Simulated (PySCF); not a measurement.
# C3H6NSi (SMILES [SiH2]CC1C=N1): UHF/aug-cc-pVDZ (density fitting with cc-pvdz-jkfit)

Aim: the vertical doublet–quartet gap of C3H6NSi at UHF/aug-cc-pVDZ (density fitting with cc-pvdz-jkfit), from 2 runs. Input form: a Python script.

The results are computed with PySCF 2.14.0.

2 further runs of the same task are left out: 2 set aside as unsound or not needed.

### 1 The system as given

The species is C3H6NSi (11 atoms), meant as a doublet with charge 0. SMILES: `[SiH2]CC1C=N1`. The shape is that of a GFN2-xTB optimisation. This is one conformer, not always the lowest.

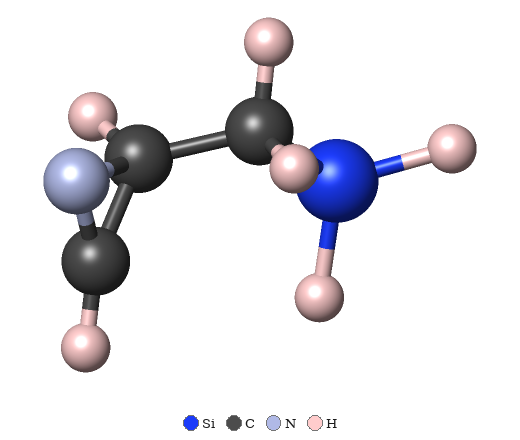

Viewed from a chosen angle; silicon blue, carbon dark grey, nitrogen light blue, hydrogen pink.

### 2 A single-point energy at UHF/aug-cc-pVDZ (density fitting with cc-pvdz-jkfit)

Input file input.py:

```python
from pyscf import gto

mol = gto.M(
    atom='''
Si    -2.763573     2.273284     0.574023
C      0.317247     0.633380     1.440538
C      0.567352    -1.903805     0.174214
C      1.732255    -2.178457    -2.287967
N      3.148435    -2.872062    -0.519335
H     -3.095995     4.658685     1.905732
H     -3.121941     2.465129    -2.151831
H      1.916711     1.818238     0.879705
H      0.452684     0.387413     3.484485
H     -0.783216    -3.325616     0.783273
H      1.630059    -1.956207    -4.282819
''',
    basis='aug-cc-pvdz',
    unit='bohr',
    spin=1,
    max_memory=1860,
    verbose=3,
)

mf = mol.UHF()
mf = mf.density_fit(auxbasis='cc-pvdz-jkfit')
mf.conv_tol = 1e-10
mf.kernel()
if not mf.converged:
    mf = mf.newton().run(mf.mo_coeff, mf.mo_occ)

e_tot = mf.e_tot
print(f'total energy: {e_tot:.8f} hartree')
```

Run with:

```sh
OMP_NUM_THREADS=1 python input.py
```

Standard output:

```text
converged SCF energy = -460.371309835543  <S^2> = 0.76299612  2S+1 = 2.0129542
total energy: -460.37130984 hartree
```

Run time: 5.4 s. Hardware: 1 thread of Intel Xeon 6975P-C (Granite Rapids), shared host; peak memory 0.29 GiB.

### 3 The quartet at the same level

Input file input.py:

```python
from pyscf import gto, scf

mol = gto.M(
    atom=[
    ('Si', (-1.462420, 1.202970, 0.303760)),
    ('C', (0.167880, 0.335170, 0.762300)),
    ('C', (0.300230, -1.007450, 0.092190)),
    ('C', (0.916670, -1.152790, -1.210740)),
    ('N', (1.666080, -1.519830, -0.274820)),
    ('H', (-1.638330, 2.465270, 1.008470)),
    ('H', (-1.652060, 1.304490, -1.138700)),
    ('H', (1.014280, 0.962170, 0.465520)),
    ('H', (0.239550, 0.205010, 1.843910)),
    ('H', (-0.414460, -1.759840, 0.414490)),
    ('H', (0.862590, -1.035180, -2.266370)),
],
    basis='aug-cc-pvdz',
    max_memory=1860,
    verbose=3,
    spin=3,
)

mf = scf.UHF(mol)
mf = mf.density_fit(auxbasis='cc-pvdz-jkfit')
mf.conv_tol = 1e-10
mf.kernel()
if not mf.converged:
    mf = mf.newton().run(mf.mo_coeff, mf.mo_occ)

energy = mf.e_tot
print('Final energy', energy)
```

Run with:

```sh
OMP_NUM_THREADS=1 python input.py
```

Standard output:

```text
WARN: HOMO 0.0186648443983084 >= LUMO -0.22874124559002

converged SCF energy = -460.231878040069  <S^2> = 3.791766  2S+1 = 4.0208288
Final energy -460.23187804006864
```

Run time: 6.9 s. Hardware: 1 thread of Intel Xeon 6975P-C (Granite Rapids), shared host; peak memory 0.27 GiB.

### 4 What came out

Level: UHF/aug-cc-pVDZ (density fitting with cc-pvdz-jkfit).

```
                                        quantity          value
                           doublet: total energy  -460.37131 Eh
                          doublet: dipole moment         1.83 D
     doublet: HOMO energy (highest over α and β)       -8.67 eV
      doublet: LUMO energy (lowest over α and β)        0.80 eV
                                   doublet: ⟨S²⟩          0.763
                           quartet: total energy  -460.23188 Eh
                          quartet: dipole moment         1.72 D
     quartet: HOMO energy (highest over α and β)       -6.75 eV
      quartet: LUMO energy (lowest over α and β)       -0.06 eV
                                   quartet: ⟨S²⟩          3.792
vertical energy of the quartet above the doublet       3.794 eV
```

**Reading.** At this shape the quartet lies 3.79 eV (87 kcal/mol) above the doublet. Mulliken charges (doublet) run from -0.69 on N5 to +0.80 on C3; in a basis this large or diffuse they mean little. Mulliken charges (quartet) run from -0.66 on N5 to +0.71 on C3; in a basis this large or diffuse they mean little.
